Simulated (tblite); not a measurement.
**Cd2Te2: geometry relaxation**

The run: geometry relaxation of Cd2Te2, SMILES [Cd]1[Te][Cd][Te]1. Method and program: GFN2-xTB geometry optimisation, gas phase (tblite 0.8.0).

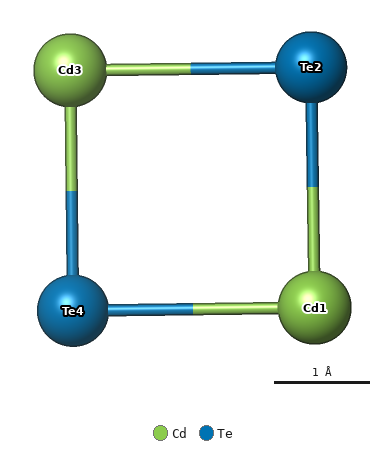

*The starting structure (ball-and-stick view, seen on its broad side; atoms are numbered from 1 in the order of the input). Sticks mark near contacts.*

The input:
```
{"job": {"kind": "relax", "xc": "GFN2-xTB", "basis": "xTB"}, "charge": 0, "multiplicity": 1}
Cd     0.896247    -1.033372    -1.513322
Te    -0.251757     1.188872    -1.142072
Cd    -0.805372     0.509943     1.247317
Te     0.343622    -1.714849     0.884545
```

The first line tells a small driver script what to run in tblite; the rest is the geometry in Å.

Hardware: 1 CPU thread, shared host.

Launch command:
```bash
OMP_NUM_THREADS=1 python <driver script> task.json out
```

The program's output:
```
step      E/eV     max force
  0    -199.67108    4.592
  1    -200.21116    2.986
  2    -200.67311    1.159
  3    -200.77875    0.718
  4    -200.82811    0.869
  5    -200.87683    0.928
  6    -200.95859    0.888
  7    -201.05595    0.630
  8    -201.10909    0.415
  9    -201.13255    0.134
 10    -201.13560    0.023
 11    -201.13565    0.014
 12    -201.13566    0.013
 13    -201.13569    0.009
 14    -201.13570    0.007
```

Trajectory as extended XYZ (Å, eV, eV/Å), 15 frames, from step=0 to step=14:
```
4
Properties=species:S:1:pos:R:3:forces:R:3 step=0 energy=-199.67108
Cd    0.8962   -1.0334   -1.5133    0.8320  -0.8820  -1.1910
Te   -0.2518    1.1889   -1.1421   -0.8140   3.7620  -2.5040
Cd   -0.8054    0.5099    1.2473   -0.8450   0.8250   1.2920
Te    0.3436   -1.7148    0.8845    0.8270  -3.7050   2.4030
4
Properties=species:S:1:pos:R:3:forces:R:3 step=1 energy=-200.21116
Cd    0.9081   -1.0460   -1.5303    0.3300  -0.3580  -0.4620
Te   -0.2634    1.2426   -1.1779   -0.5190   2.4370  -1.6450
Cd   -0.8174    0.5217    1.2658   -0.3360   0.3320   0.5100
Te    0.3554   -1.7678    0.9189    0.5260  -2.4110   1.5970
4
Properties=species:S:1:pos:R:3:forces:R:3 step=2 energy=-200.67311
Cd    0.9211   -1.0600   -1.5486   -0.1800   0.1540   0.3040
Te   -0.2835    1.3369   -1.2415   -0.1980   0.9420  -0.6450
Cd   -0.8307    0.5348    1.2859    0.1780  -0.1550  -0.2970
Te    0.3758   -1.8610    0.9806    0.2000  -0.9420   0.6380
4
Properties=species:S:1:pos:R:3:forces:R:3 step=3 energy=-200.77875
Cd    0.9221   -1.0620   -1.5489   -0.3400   0.3110   0.5510
Te   -0.2951    1.3915   -1.2785   -0.0830   0.3930  -0.2690
Cd   -0.8319    0.5364    1.2871    0.3400  -0.3040  -0.5550
Te    0.3875   -1.9152    1.0168    0.0830  -0.3990   0.2730
4
Properties=species:S:1:pos:R:3:forces:R:3 step=4 energy=-200.82811
Cd    0.9166   -1.0578   -1.5391   -0.4110   0.3790   0.6610
Te   -0.3041    1.4343   -1.3075   -0.0180   0.0830  -0.0560
Cd   -0.8265    0.5319    1.2777    0.4120  -0.3700  -0.6700
Te    0.3967   -1.9579    1.0453    0.0180  -0.0920   0.0640
4
Properties=species:S:1:pos:R:3:forces:R:3 step=5 energy=-200.87683
Cd    0.9029   -1.0459   -1.5161   -0.4390   0.4060   0.7050
Te   -0.3134    1.4779   -1.3370    0.0280  -0.1410   0.1000
Cd   -0.8128    0.5201    1.2550    0.4400  -0.3970  -0.7150
Te    0.4061   -2.0015    1.0745   -0.0290   0.1320  -0.0890
4
Properties=species:S:1:pos:R:3:forces:R:3 step=6 energy=-200.95859
Cd    0.8688   -1.0157   -1.4596   -0.4190   0.3880   0.6720
Te   -0.3275    1.5436   -1.3813    0.0730  -0.3580   0.2510
Cd   -0.7788    0.4902    1.1988    0.4210  -0.3800  -0.6830
Te    0.4203   -2.0675    1.1186   -0.0740   0.3510  -0.2400
4
Properties=species:S:1:pos:R:3:forces:R:3 step=7 energy=-201.05595
Cd    0.8112   -0.9641   -1.3651   -0.2960   0.2750   0.4740
Te   -0.3431    1.6158   -1.4298    0.0930  -0.4540   0.3160
Cd   -0.7214    0.4392    1.1043    0.2990  -0.2730  -0.4820
Te    0.4359   -2.1403    1.1671   -0.0960   0.4520  -0.3080
4
Properties=species:S:1:pos:R:3:forces:R:3 step=8 energy=-201.10909
Cd    0.7678   -0.9247   -1.2947   -0.1050   0.1000   0.1650
Te   -0.3479    1.6377   -1.4443    0.0700  -0.3350   0.2290
Cd   -0.6780    0.4004    1.0334    0.1090  -0.1060  -0.1680
Te    0.4408   -2.1628    1.1821   -0.0740   0.3400  -0.2270
4
Properties=species:S:1:pos:R:3:forces:R:3 step=9 energy=-201.13255
Cd    0.7635   -0.9201   -1.2883   -0.0090   0.0130   0.0090
Te   -0.3413    1.6062   -1.4229    0.0230  -0.1030   0.0660
Cd   -0.6734    0.3959    1.0266    0.0130  -0.0230  -0.0070
Te    0.4340   -2.1314    1.1612   -0.0270   0.1130  -0.0670
4
Properties=species:S:1:pos:R:3:forces:R:3 step=10 energy=-201.13560
Cd    0.7703   -0.9260   -1.3000    0.0030   0.0020  -0.0110
Te   -0.3363    1.5829   -1.4073   -0.0010   0.0160  -0.0170
Cd   -0.6802    0.4015    1.0381    0.0000  -0.0100   0.0130
Te    0.4288   -2.1079    1.1456   -0.0020  -0.0070   0.0150
4
Properties=species:S:1:pos:R:3:forces:R:3 step=11 energy=-201.13565
Cd    0.7700   -0.9256   -1.2995   -0.0010   0.0060  -0.0050
Te   -0.3367    1.5852   -1.4089    0.0020   0.0000  -0.0060
Cd   -0.6798    0.4011    1.0377    0.0040  -0.0120   0.0060
Te    0.4293   -2.1101    1.1473   -0.0050   0.0070   0.0050
4
Properties=species:S:1:pos:R:3:forces:R:3 step=12 energy=-201.13566
Cd    0.7700   -0.9255   -1.2995   -0.0010   0.0060  -0.0050
Te   -0.3367    1.5853   -1.4091    0.0020  -0.0010  -0.0050
Cd   -0.6797    0.4009    1.0377    0.0030  -0.0110   0.0060
Te    0.4292   -2.1101    1.1474   -0.0050   0.0060   0.0050
4
Properties=species:S:1:pos:R:3:forces:R:3 step=13 energy=-201.13569
Cd    0.7697   -0.9243   -1.3003   -0.0010   0.0070  -0.0050
Te   -0.3364    1.5854   -1.4102    0.0020  -0.0060   0.0020
Cd   -0.6790    0.3987    1.0386   -0.0010   0.0030  -0.0010
Te    0.4284   -2.1092    1.1484    0.0000  -0.0030   0.0040
4
Properties=species:S:1:pos:R:3:forces:R:3 step=14 energy=-201.13570
Cd    0.7698   -0.9242   -1.3007   -0.0010   0.0060  -0.0040
Te   -0.3363    1.5852   -1.4102    0.0020  -0.0050   0.0020
Cd   -0.6790    0.3985    1.0389   -0.0010   0.0030  -0.0010
Te    0.4282   -2.1089    1.1485    0.0000  -0.0040   0.0040
```

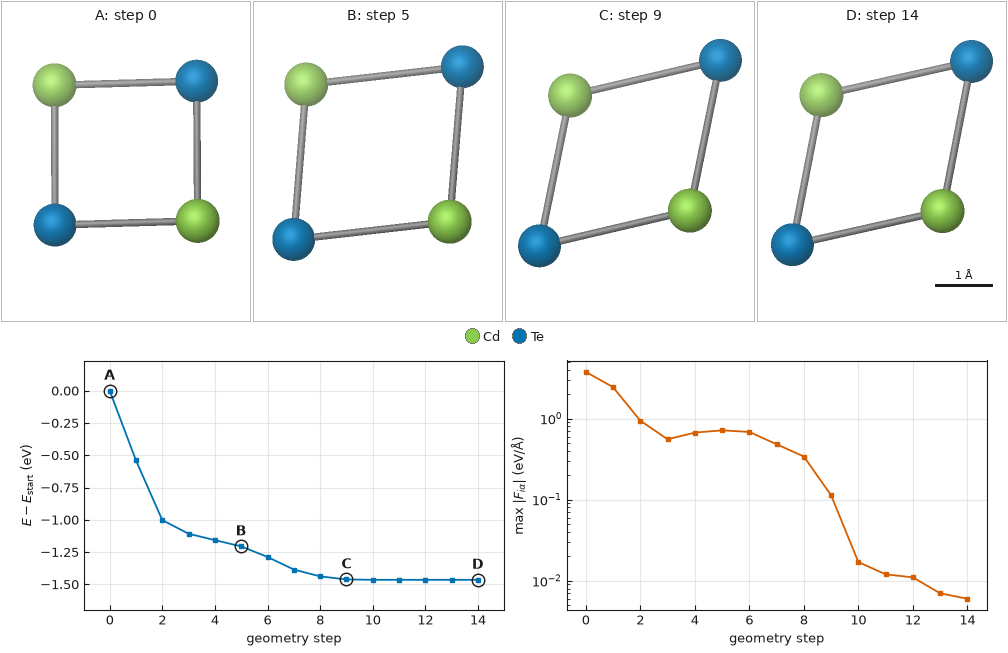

*Frames of the relaxation (ball-and-stick view, seen at a tilt) above the curves, on which the letters mark them (steps are counted from 0).*

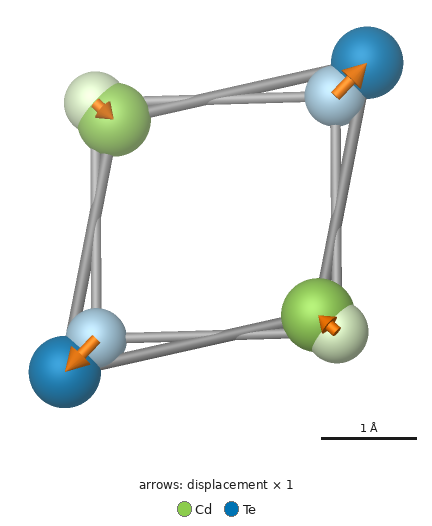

*Start (faint) and end (solid) with the displacements as orange arrows, at true length (ball-and-stick view, seen at a tilt). The two geometries are laid on each other by the best rigid fit.*

After 14 geometry steps the energy has fallen by 1.465 eV. Largest force component: 3.8 eV/Å at the start, 0.006 eV/Å at the end. The largest moves after the best rigid fit, 0.49 Å, are those of Te2 and Te4. By element the largest moves are Te 0.49 Å, Cd 0.27 Å. Among the contacts that change: Cd1–Te2 2.529 → 2.745 Å, Te2–Cd3 2.545 → 2.743 Å, Cd1–Te4 2.553 → 2.742 Å. Among the angles that change: Cd1–Te2–Cd3 90.1° → 67.6°, Te2–Cd3–Te4 90.1° → 112.4°. (Atoms are counted from 1 in the order of the input.)

Summary:

| quantity | value |
| --- | --- |
| outcome | converged |
| total energy | −201.1357 eV |
| peak memory | 0.18 GiB |

Time and hardware: the GFN2-xTB geometry optimisation behind this (4 atoms in its input) needed 0.16 s of wall time on one thread of Arm Neoverse V2. The machine was shared with other jobs.
